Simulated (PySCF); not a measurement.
NMR shielding calculation, with input and output: C2H9NSi

C2H9NSi, computed with GIAO CAM-B3LYP/pcSseg-2 NMR shielding, non-relativistic, gas phase (PySCF 2.14.0).

The geometry comes from this level: PBE0-D3(BJ)/def2-SVP. Figures and captions count atoms from 1; the log counts them from 0 in places.

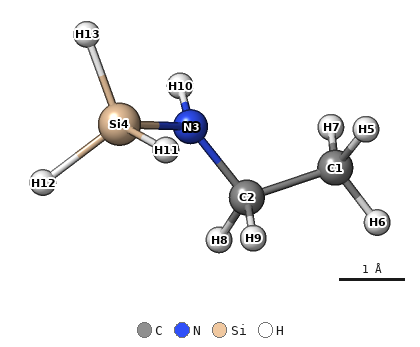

The structure as given in the input (ball-and-stick view, seen at a tilt; atoms are numbered from 1 in the order of the input). Bond lengths as drawn: C–C 1.52 Å, C–H 1.10 to 1.11 Å, C–N 1.45 Å, H–N 1.01 Å, H–Si 1.49 to 1.50 Å and N–Si 1.73 Å.

The input
```
{"job": {"kind": "nmr", "xc": "CAM-B3LYP", "basis": "pcSseg-2", "pop": false}, "charge": 0, "multiplicity": 1}
C      1.903362     0.169730     0.352095
C      0.582847    -0.575020     0.252304
N     -0.371232     0.104631    -0.595461
Si    -2.063022     0.252929    -0.275642
H      1.747603     1.182742     0.752401
H      2.614185    -0.362181     1.003488
H      2.372756     0.270547    -0.640368
H      0.771726    -1.614918    -0.084447
H      0.140810    -0.667962     1.259589
H     -0.055063     0.227308    -1.551440
H     -2.251468     0.747540     1.124006
H     -2.866963    -1.012587    -0.394315
H     -2.617447     1.231397    -1.259504
```

The first line tells a small driver script what to run in PySCF; the rest is the geometry in Å.

Launched with:
```bash
OMP_NUM_THREADS=1 python <driver script> task.json out
```

The program's output
```
coarse grid: 10440 points
cycle   1  E = -425.8448379228  dE =  8.962e-02  |g| = 3.873e-01  |ddm| = 2.298e+00
cycle   2  E = -425.8436961308  dE =  1.142e-03  |g| = 4.112e-01  |ddm| = 5.072e-01
cycle   3  E = -425.8780649377  dE = -3.437e-02  |g| = 4.754e-02  |ddm| = 2.722e-01
cycle   4  E = -425.8784788907  dE = -4.140e-04  |g| = 2.057e-02  |ddm| = 4.318e-02
cycle   5  E = -425.8785717278  dE = -9.284e-05  |g| = 3.681e-03  |ddm| = 1.512e-02
cycle   6  E = -425.8785747218  dE = -2.994e-06  |g| = 5.749e-04  |ddm| = 3.353e-03
final grid: 93688 points
cycle   7  E = -425.8889481229  dE = -4.325e-05  |g| = 3.717e-03  |ddm| = 2.109e-02
cycle   8  E = -425.8889481661  dE = -4.313e-08  |g| = 3.632e-03  |ddm| = 5.123e-03
cycle   9  E = -425.8889511411  dE = -2.975e-06  |g| = 4.171e-04  |ddm| = 2.467e-03
cycle  10  E = -425.8889511654  dE = -2.432e-08  |g| = 2.198e-04  |ddm| = 3.673e-04
cycle  11  E = -425.8889511750  dE = -9.571e-09  |g| = 3.257e-05  |ddm| = 1.342e-04
cycle  12  E = -425.8889511752  dE = -2.176e-10  |g| = 5.327e-06  |ddm| = 3.568e-05
```

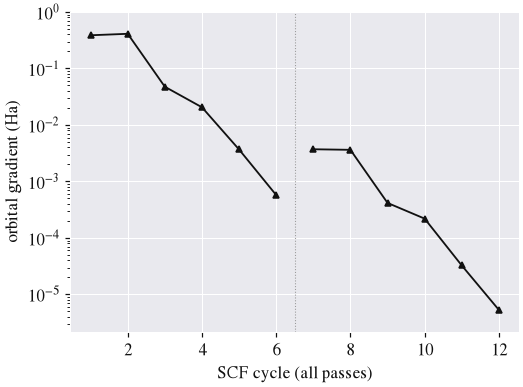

Convergence of the self-consistent field: orbital gradient against the SCF cycle. The dotted line marks the change from a coarse to the final integration grid. The first 6 cycles use a coarse grid, the final grid takes over at cycle 7, and the field converges after 12 cycles in all.

```
converged SCF energy = -425.8889511752

GIAO shielding tensors (ppm)
atom      isotropic    diamagn.    paramagn.     s11        s22        s33       span
  0 C      159.695     236.257     -76.561    140.279    155.802    183.005     42.726
  1 C      139.373     234.434     -95.061    119.481    132.425    166.214     46.733
  2 N      233.680     319.088     -85.408    201.684    232.482    266.875     65.191
  3 Si     388.470     876.272    -487.802    341.400    358.962    465.049    123.650
  4 H       30.147      29.072       1.075     26.834     28.545     35.062      8.228
  5 H       30.225      28.599       1.626     26.277     27.428     36.970     10.693
  6 H       30.414      29.336       1.079     27.068     28.756     35.419      8.352
  7 H       28.288      29.511      -1.223     22.707     28.067     34.091     11.384
  8 H       28.845      30.701      -1.856     24.199     29.363     32.972      8.773
  9 H       31.598      33.568      -1.971     23.313     30.796     40.685     17.372
 10 H       26.767      28.740      -1.973     23.496     25.614     31.192      7.696
 11 H       26.641      28.100      -1.459     23.282     24.635     32.006      8.723
 12 H       26.742      28.363      -1.621     23.644     25.077     31.505      7.861
```

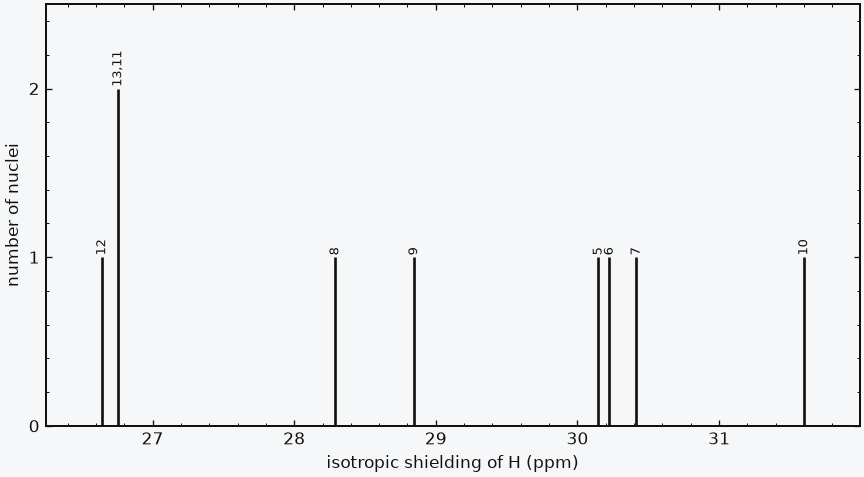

Isotropic shieldings of the hydrogen nuclei in this fixed geometry, labelled by atom number; shielding grows to the right, so chemical shift grows to the left. The least shielded is H12 (26.6 ppm), the most shielded H10 (31.6 ppm).

Key numbers

- outcome: converged
- total energy: −425.888951 hartree
- HOMO: −8.15 eV
- LUMO: 1.04 eV
- dipole moment: 1.17 D
- isotropic shielding, C: 139.4 to 159.7 ppm
- isotropic shielding, N: 233.7 ppm
- isotropic shielding, Si: 388.5 ppm
- isotropic shielding, H: 26.6 to 31.6 ppm
- hardware: 1 CPU thread, shared host
- wall time: 37 s
- peak memory: 1.1 GiB

Hardware: one thread of Arm Neoverse V1. The machine was shared with other jobs.
